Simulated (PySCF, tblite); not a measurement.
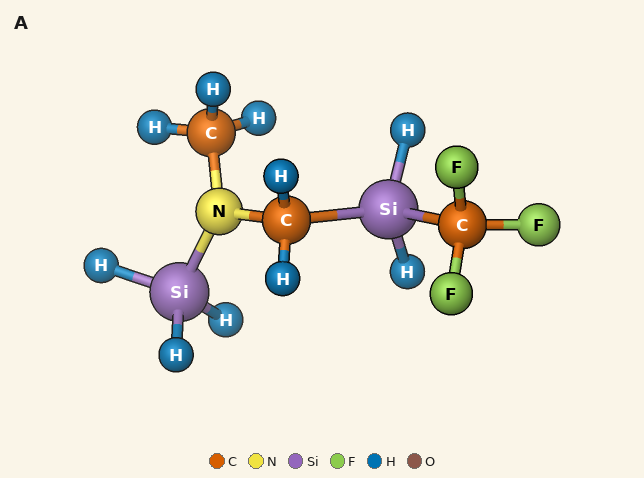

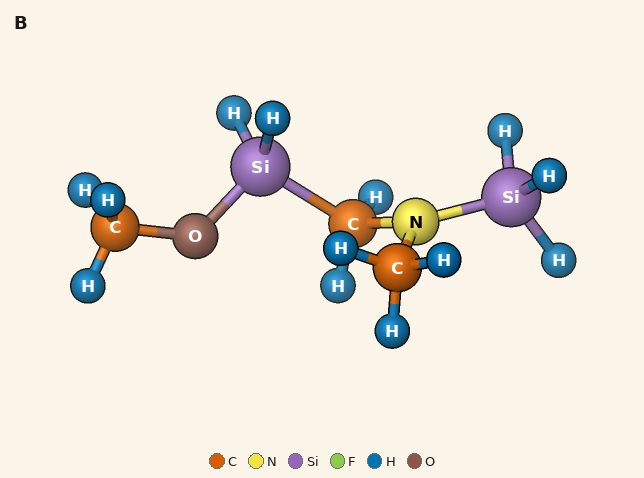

Two related species, optimised with GFN2-xTB; properties computed with PySCF 2.14.0. Both: charge 0, singlet.

What are A and B?

A is C3H10F3NSi2 (CN([SiH3])C[SiH2]C(F)(F)F), B is C3H13NOSi2 (CO[SiH2]CN(C)[SiH3]).

Compare them. With PBE0/pcSseg-1: dipole moment (D), HOMO–LUMO gap (eV), HOMO energy (Kohn–Sham orbital) (eV), shielding of N (ppm), Hirshfeld charge of N (e), IAO charge of N (e). With GFN2-xTB: mean N–C length (Å), mean N–Si length (Å).

```csv
quantity,A,B
dipole moment (D),2.81,1.45
HOMO–LUMO gap (eV),6.35,6.64
HOMO energy (Kohn–Sham orbital) (eV),−6.49,−6.07
shielding of N (ppm),262.0,263.3
Hirshfeld charge of N (e),−0.18,−0.18
IAO charge of N (e),−0.50,−0.51
mean N–C length (Å),1.441,1.443
mean N–Si length (Å),1.722,1.714
```

Each is one conformer, and GFN2-xTB frequency runs at these geometries show minima.

The geometry is semi-empirical. Around Si such bond lengths and angles can be off by a tenth of an ångström or more and by several degrees, and values that hang on the shape move with them.

Wall-clock times with 19 to 20 atoms in the input: PBE0/pcSseg-1 NMR shielding in PySCF (2 runs), 97 s to 2.2 min each. They ran on one thread of Intel Xeon at 2.5 GHz. The hosts were shared with other jobs.
